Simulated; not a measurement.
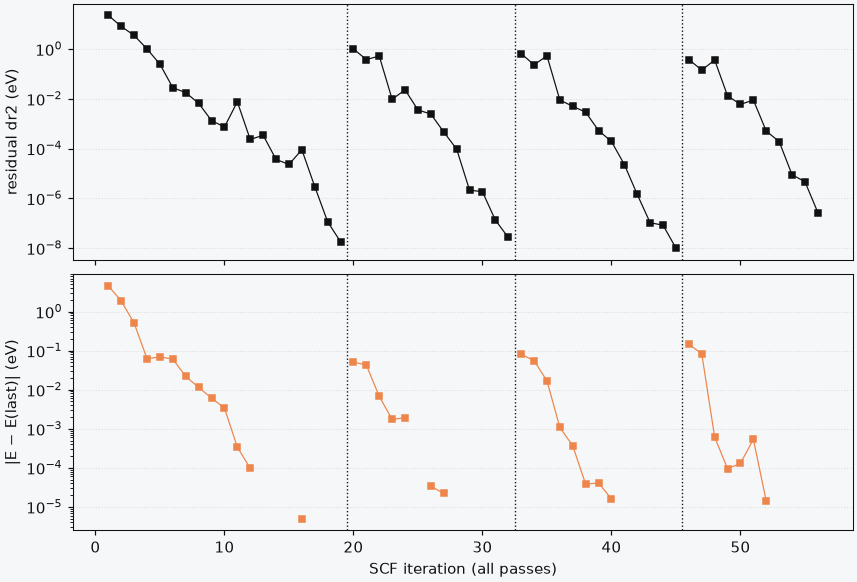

The plot shows the SCF iterations of a calculation: density residual dr2, distance of the Harris–Foulkes energy from its last value in each pass. Each stretch between dotted lines is the SCF of one geometry step of a relaxation. Energy differences below 3 × 10⁻⁶ eV aren't drawn. dr2 is the charge part; the magnetisation has a residual of its own.

Program: an electronic-structure code.

```
crystal:
  lattice:
    - [-0.0402123384, -0.0041016687, 3.0759738938]
    - [6.5197468773, -0.1077243217, -0.0896253454]
    - [-3.3531654378, 5.9366396696, 0.0368956348]
  atoms:
    - { symbol: Mn, position: [-0.0581673677, 0.5420005641, 0.0400062427], spin: 3.08 }
    - { symbol: Mn, position: [-0.0130297516, 0.9779812513, 0.4935639231], spin: 3.08 }
    - { symbol: Mn, position: [0.0298174783, 0.4971905537, 0.4781165895], spin: 3.08 }
    - { symbol: B, position: [0.7689273301, -0.0013752143, -0.0147956555] }
    - { symbol: B, position: [0.3384053759, 1.0183658799, 0.0070046609] }
    - { symbol: B, position: [-0.034420596, 0.3145646567, 0.6638702242], spin: -0.28 }
    - { symbol: B, position: [-0.0315324689, 0.6512723085, 0.3322340149], spin: -0.28 }
basis:
  ecutwfc: 420
kpoints:
  mp_grid: { grid: [8, 6, 6] }
hamiltonian:
  xc: pbe
scf:
  occupations: { method: gaussian, width: 0.2 }
  lower_state_search: "off"
output:
  forces: true
  stress: true
  eigenvalues: true
  populations: true
magnetization:
  spin_polarized: true
relax:
  adjacent_minimum: "off"
  f_tol: 0.025
  max_steps: 60
  cell: { stress_tol: 0.25 }
```

Command:
```bash
dft run input.yaml --threads 1 --pin off --max-ram 2560MiB --backend cpu --events-out ev --progress --plain --runs-dir out
```

Question: How did this run end?

Answer: It did not finish: the time limit cut it off after 56 iterations in all. There are 4 passes, of 19, 13, 13 and 11 iterations. In pass 4, the residual is still falling at the last step (down to 2.7 × 10⁻⁷). The program keeps the magnetisation out of the quasi-Newton mixer until iteration 9 and then restarts the mixer with it.

Run time: a run of the PBE cell relaxation behind this (7 atoms in its input) was stopped at its time limit after 9.3 min of wall time on one thread of Arm Neoverse N1, with a peak memory of 1.1 GiB. The host was shared, so the time is rough. The program was a development build.
